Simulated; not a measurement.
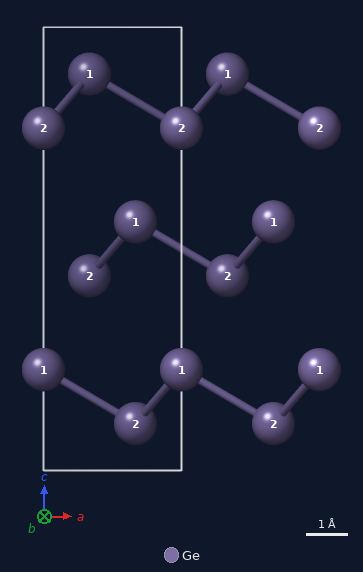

Starting structure of solid Ge (built on the grey arsenic (A7)_166 type) (coarse preliminary run). The picture is a ball-and-stick view of the conventional cell (3 times the calculation's cell), repeated 2 × 1 × 1 with one cell outlined, seen along the b axis. Lengths and directions refer to the drawn axes.

Case: grey arsenic (A7) type (R-3m, No. 166).

Method: DFT PBE, scalar-relativistic, plane waves, PAW.

Input
```yaml
crystal:
  lattice:
    - [1.951679424, 1.1268026408, 3.619155499]
    - [-1.951679424, 1.1268026408, 3.619155499]
    - [0.0, -2.2536052816, 3.619155499]
  atoms:
    - { symbol: Ge, position: [0.22754, 0.22754, 0.22754] }
    - { symbol: Ge, position: [0.77246, 0.77246, 0.77246] }
basis:
  ecutwfc: 420
kpoints:
  mp_grid: { grid: [6, 6, 6] }
hamiltonian:
  xc: pbe
scf:
  occupations: { method: gaussian, width: 0.1 }
  lower_state_search: "off"
output:
  forces: true
  stress: true
  eigenvalues: true
relax:
  adjacent_minimum: "off"
  f_tol: 0.04
  max_steps: 70
  cell: { stress_tol: 0.4 }
```

Q: Where does the relaxation end?

A: Over 6 accepted moves (7 points after the start) the energy falls by 150 meV per atom. The largest force component goes from 0.065 to 0.0056 eV/Å. Pressure: −5.11 GPa at the start and 0.00 GPa at the end. At 1 point the geometry stayed and the basis and grid were re-selected for the new cell (energy shift of 0.6 meV per atom at most each time). The largest moves relative to the cell, 0.21 Å, are those of Ge1 and Ge2. Ge1 goes along +c. The volume changes by −16.1 %, with a = b 3.903 → 3.841 Å (−1.6 %), c 10.857 → 9.411 Å (−13.3 %). Some distances before and after: Ge1–Ge2 3.218 → 2.717 Å, Ge1–Ge2 (another image) 2.613 → 2.715 Å. Bond angles that change, for instance: Ge2–Ge1–Ge2 96.7° → 90.0°. The space group (tolerance 0.01 Å) goes from R-3m (No. 166) to Pm-3m (No. 221). The run took of the order of 12 core-seconds on a shared host.

The structure at the end:

```
Ge
1.0
     1.92055    1.10883    3.13690
    -1.92055    1.10883    3.13690
     0.00000   -2.21766    3.13690
Ge
2
Cartesian
  0.0000 0.0000 2.3520
  0.0000 0.0000 7.0588
```

After the run, drawn alike:

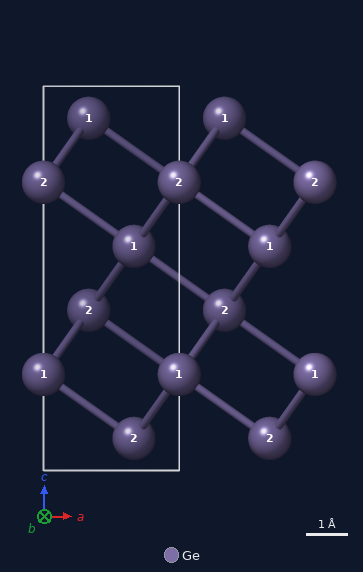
